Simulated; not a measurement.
## BiPb$_{3}$N: single-point calculation

System: BiPb$_{3}$N (Pm-3m, 5 atoms in the cell).
Method: DFT PBEsol, scalar-relativistic, plane waves, PAW, no spin polarisation.

Figures and captions count atoms from 1; the log counts them from 0 in places.

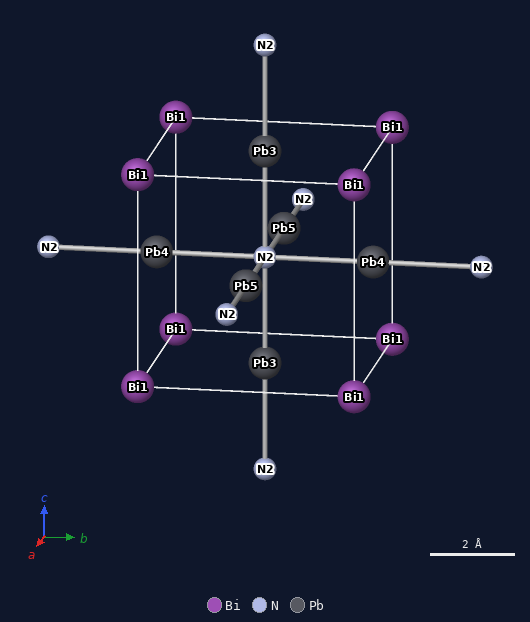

Figure 1. The structure (ball-and-stick view of the cell of the calculation, seen slightly off an axis; bonded neighbours outside the cell are drawn too; atoms are numbered from 1 in the order of the input). An atom can appear more than once, as a periodic image.

The input:
```yaml
crystal:
  lattice:
    - [5.2627574128, 0.0, 0.0]
    - [0.0, 5.2627574128, 0.0]
    - [0.0, 0.0, 5.2627574128]
  atoms:
    - { symbol: Bi, position: [0.0, 0.0, 0.0] }
    - { symbol: "N", position: [0.5, 0.5, 0.5] }
    - { symbol: Pb, position: [0.5, 0.5, 0.0] }
    - { symbol: Pb, position: [0.5, 0.0, 0.5] }
    - { symbol: Pb, position: [0.0, 0.5, 0.5] }
basis:
  ecutwfc: 420
kpoints:
  mp_grid: { grid: [4, 4, 4] }
hamiltonian:
  xc: pbesol
scf:
  occupations: { method: gaussian, width: 0.05 }
output:
  forces: true
  stress: true
  eigenvalues: true
```

Machine: 1 thread of Arm Neoverse N1, 54 GiB of memory available, shared host.

Launch command:
```bash
dft run input.yaml --threads 1 --pin off --max-ram 1228MiB --backend cpu --events-out ev --progress --plain --runs-dir out
```

What the program printed:
```
Engine: dft, aarch64-unknown-linux-gnu
Pseudopotentials: kind: paw
Pseudopotential: Bi, paw, valence charge 15, recommended cutoff 420 eV (normal), Bi.paw
Pseudopotential: N, paw, valence charge 5, recommended cutoff 420 eV (normal), N.paw
Pseudopotential: Pb, paw, valence charge 14, recommended cutoff 420 eV (normal), Pb.paw
Functional definition: PBEsol
  exchange = pbesol_x
  correlation = pbesol_c
Crystal: 5 atoms, lattice volume = 145.761 Å³
Basis set: ecut = 420 eV, 2897 PW (Γ), exchange–correlation on 72×72×72 points (8 copies of the dense FFT grid, shifted against one another)
Bands: 38, of which v1, the nominal top of the filled ones, is band 31 counted from 1 (30 counted from 0)
Symmetry: 48 space group operations
Space group: Pm-3m (ITA 221), of the structure as read, at distance tolerance 5.3e-5 Å
k-points: 10 of 64
Non-local potential: Bi, projectors of the file, l = 0: 2, l = 1: 2, l = 2: 2, l = 3: 2
Non-local potential: N, projectors of the file, l = 0: 2, l = 1: 2, l = 2: 1
Non-local potential: Pb, projectors of the file, l = 0: 2, l = 1: 2, l = 2: 2, l = 3: 2
PAW form: soft (Blöchl's): semilocal exchange-correlation on the pseudo side does not see the compensation charge
PAW frozen core: Bi, regenerated for the run's functional, and the local potential with it (the file was generated under x = pbe(κ = 0.804, μ = 0.2195149727645171), c = pbe(β = 0.06672455060314922))
PAW frozen core: N, regenerated for the run's functional, and the local potential with it (the file was generated under x = pbe(κ = 0.804, μ = 0.2195149727645171), c = pbe(β = 0.06672455060314922))
PAW frozen core: Pb, regenerated for the run's functional, and the local potential with it (the file was generated under x = pbe(κ = 0.804, μ = 0.2195149727645171), c = pbe(β = 0.06672455060314922))
PAW one-centre angular grid: Bi, 590 points (default); XC on 64 Gauss nodes
PAW one-centre angular grid: N, 110 points (default); XC on 64 Gauss nodes
PAW one-centre angular grid: Pb, 590 points (default); XC on 64 Gauss nodes
Initial density: superposition of atomic densities (neutral atoms: chi_scale 0, normalization atom), corrected by the library's trained network
Initial wavefunctions: pseudopotential atomic-orbital guess
Functional: x = pbesol(κ = 0.804, μ = 0.12345679012345678), c = pbesol(β = 0.046)
SCF iter   1: F=—  HF=-47883.092049 eV  |F-HF|=—  |Δ(HF+E_count)|=         —  Δρ=1.02e-2  dr2=2.93e-1  ethr=1.77e-3  ⟨swp⟩=8.7  Hψ=1866  notcnv=0
preconditioner: auto → Kerker (q_TF=auto, 2.366 Å⁻¹)  [metal: Δε(μ)=0.007 eV  Ē_g=15.984 eV  σ=0.050 eV  W_gap=0.07  n_scr=26 (ndim 8)  ℏωp=24.2 eV  f_vac=0.000  D(μ)=8.72/eV (n_scr^D=80)]
SCF iter   2: F=—  HF=-47883.075450 eV  |F-HF|=—  |Δ(HF+E_count)|=   1.66e-2  Δρ=5.84e-3  dr2=1.01e-1  ethr=4.73e-4  ⟨swp⟩=1.1  Hψ=461  notcnv=0
SCF iter   3: F=—  HF=-47883.064522 eV  |F-HF|=—  |Δ(HF+E_count)|=   1.09e-2  Δρ=1.99e-3  dr2=1.72e-2  ethr=1.63e-4  ⟨swp⟩=2.0  Hψ=424  notcnv=0  defer=5
SCF iter   4: F=—  HF=-47883.062073 eV  |F-HF|=—  |Δ(HF+E_count)|=   2.45e-3  Δρ=3.21e-4  dr2=6.14e-4  ethr=2.78e-5  ⟨swp⟩=1.9  Hψ=403  notcnv=0  defer=5
SCF iter   5: F=—  HF=-47883.061957 eV  |F-HF|=—  |Δ(HF+E_count)|=   1.16e-4  Δρ=2.20e-4  dr2=2.70e-4  ethr=9.91e-7  ⟨swp⟩=2.0  Hψ=444  notcnv=0  defer=5
SCF iter   6: F=—  HF=-47883.061910 eV  |F-HF|=—  |Δ(HF+E_count)|=   4.69e-5  Δρ=1.19e-4  dr2=6.29e-5  ethr=4.36e-7  ⟨swp⟩=1.4  Hψ=370  notcnv=0  defer=5
SCF iter   7: F=—  HF=-47883.061910 eV  |F-HF|=—  |Δ(HF+E_count)|=   5.53e-7  Δρ=2.53e-5  dr2=1.51e-6  ethr=1.01e-7  ⟨swp⟩=1.8  Hψ=411  notcnv=0  defer=7
SCF iter   8: F=-47883.061910 eV  HF=-47883.061910 eV  |F-HF|=1.23e-8  |Δ(HF+E_count)|=   1.38e-7  Δρ=3.68e-6  dr2=2.88e-8  ethr=1.61e-10  ⟨swp⟩=9.2  Hψ=1906  notcnv=0
SCF 1 converged in 8 iterations: F = -47883.061910 eV  dr2 = 2.88e-8
  greatest PAW one-centre occupation: 0.987 electrons in one spin orbital (limit 2), on the Bi atom at site 0 (counted from 0), in its partial waves of l = 2
SCF converged after 8 iterations
Free energy (F): -47883.061910 eV
Harris-Foulkes:  -47883.061910 eV  (|F-HF|=1.23e-8)
Internal energy: -47883.051972 eV  (E = F + TS)
E sigma→0 (E₀):  -47883.056941 eV
Entropy (-TS):   -0.009937 eV (-1.987 meV/atom)
Fermi energy:    8.946166 eV
--- Per-component energies (eV) ---
  E_band       = -287.446235
  E_kinetic    = 1284.174496
  E_local      = -5003.191137  (includes V_loc(G=0)·N_el)
  E_nonlocal   = 1663.449645
  E_hartree    = 1843.042528
  E_xc         = -862.210163
  E_vxc        = -612.011200  (∫ρ·V_xc dr)
  E_paw        = -41394.811339  (= ΣΔE_a)
  E_vpaw       = -1305.957917  (= ΣTr[D̂ρ^β])
  E_aug_tail   = -0.000264  (compensation charges beyond the density's cutoff)
  E_ewald      = -5413.809939
  E_core_change = 0.304201  (= ΣΔE_core)
  E_smearing   = -0.009937  (= −TS)
  E_closure    = 0.000000  (closes the sum)
  Σ components = -47883.061910   (vs F -47883.061910, Δ=0.00e0)
--- Forces (eV/Å), atoms counted from 1 ---
  atom   1  Bi    -0.00000000     0.00000000    -0.00000000
  atom   2  N      0.00000000    -0.00000000     0.00000000
  atom   3  Pb     0.00000000     0.00000000    -0.00000000
  atom   4  Pb     0.00000000    -0.00000000     0.00000000
  atom   5  Pb     0.00000000     0.00000000     0.00000000
  max |Σ_I F_I| component: 1.43e-28 eV/Å
--- Stress (GPa, compression-positive) ---
       -5.986842      -0.000000       0.000000
        0.000000      -5.986842       0.000000
        0.000000      -0.000000      -5.986842
  P = ⅓ Tr σ = -5.9868 GPa (-59.868 kbar)
--- Band table (eV; the first three rows and the last of 10) ---
  k-point 0: bands = ["-13.4213", "-13.4213", "-13.4213", "-13.4181", "-13.4181", "-8.0884", "-7.9250", "-7.9250", "-7.9220", "-7.9220", "-7.9220", "-7.8534", "-7.8534", "-7.8534", "-7.7954", "-7.6985", "-7.6985", "-7.6776", "-7.6776", "-7.6776", "-4.1798", "-1.5122", "1.8940", "2.0066", "2.0066", "4.9385", "4.9385", "4.9385", "7.8210", "7.8210", "7.8210", "10.8067", "10.8067", "10.8067", "12.7401", "12.7401", "12.7401", "13.6477"]
  k-point 1: bands = ["-13.4213", "-13.4212", "-13.4212", "-13.4180", "-13.4173", "-8.0339", "-7.9230", "-7.9140", "-7.9078", "-7.9007", "-7.9007", "-7.8615", "-7.8463", "-7.8463", "-7.8108", "-7.7253", "-7.7126", "-7.7126", "-7.6982", "-7.6776", "-4.0840", "-1.5810", "1.2712", "1.5399", "2.0461", "5.1855", "5.1855", "6.6385", "7.6997", "7.6997", "8.3677", "9.8601", "10.3604", "10.3604", "11.5647", "12.1982", "12.1982", "13.9454"]
  k-point 2: bands = ["-13.4212", "-13.4211", "-13.4211", "-13.4178", "-13.4164", "-7.9640", "-7.9206", "-7.9021", "-7.8838", "-7.8838", "-7.8811", "-7.8734", "-7.8358", "-7.7951", "-7.7951", "-7.7871", "-7.7871", "-7.7678", "-7.6979", "-7.6776", "-3.9699", "-1.7014", "0.9682", "1.1092", "2.0873", "5.5171", "5.5171", "7.4138", "7.4138", "8.8352", "9.2122", "9.2701", "10.1695", "10.1695", "10.3019", "11.7391", "11.7391", "11.7742"]
  k-point 9: bands = ["-13.4220", "-13.4220", "-13.4220", "-13.4157", "-13.4157", "-7.9480", "-7.9112", "-7.9112", "-7.9112", "-7.8625", "-7.8625", "-7.8625", "-7.8482", "-7.8482", "-7.7332", "-7.7332", "-7.7332", "-7.7257", "-7.7257", "-7.7257", "-3.8653", "-1.1150", "0.6761", "0.6761", "0.6761", "5.2974", "5.2974", "5.2974", "9.0092", "9.0092", "9.0092", "9.4598", "12.5496", "12.5496", "12.5496", "13.4130", "13.4130", "13.5746"]
```

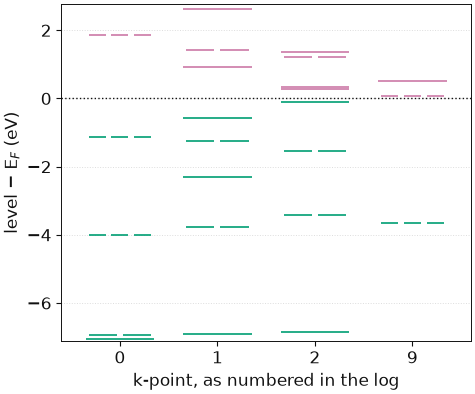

Figure 2. Kohn–Sham levels near the Fermi level (dotted) at the few k-points that the log prints; levels within 0.02 eV of each other stand side by side. The system is metallic on the full mesh.

Key numbers:

| quantity | value |
| --- | --- |
| outcome | converged |
| space group (tolerance 0.01 Å) | Pm-3m (221) |
| electrons treated | 62 |
| free energy | −47883.0619 eV |
| Fermi energy | 8.946 eV |
| gap on the k-point mesh | none (metallic) |
| pressure | −5.99 GPa |
| largest force (length of the vector) | under 0.001 eV/Å |
| wall time | 8.2 s |
| peak memory | 0.39 GiB |

Remarks:

Spin–orbit coupling is left out, which matters for Bi and Pb. The cell is under a tension of 6.0 GPa at this level, so it is not at its equilibrium volume.
